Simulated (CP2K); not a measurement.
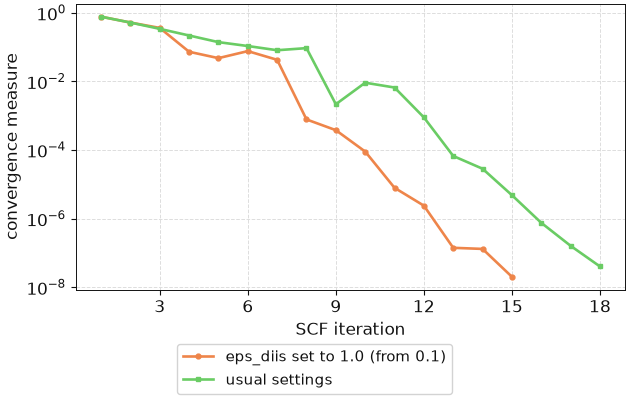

Two SCF runs that differ in one setting.
- system: CH$_{4}$Te (SMILES C[TeH])
- method: RHF PM6 (CP2K 2026.2)

### Which runs converged, and in how many iterations?

“eps_diis set to 1.0 (from 0.1)” converged in 15 iterations. “usual settings” converged in 18 iterations. CP2K mixes the density linearly, with weight alpha, until the error falls below EPS_DIIS, and only then turns to DIIS. That happens at step 8 with the usual settings and at step 3 in the changed run. Both end at the same energy within 1 meV.

Time and hardware: of two timed runs behind this (inputs of 6 atoms), the shorter took 0.4 s of wall time and the longer 0.46 s, on one thread of Arm Neoverse N1. The hosts were shared with other jobs.
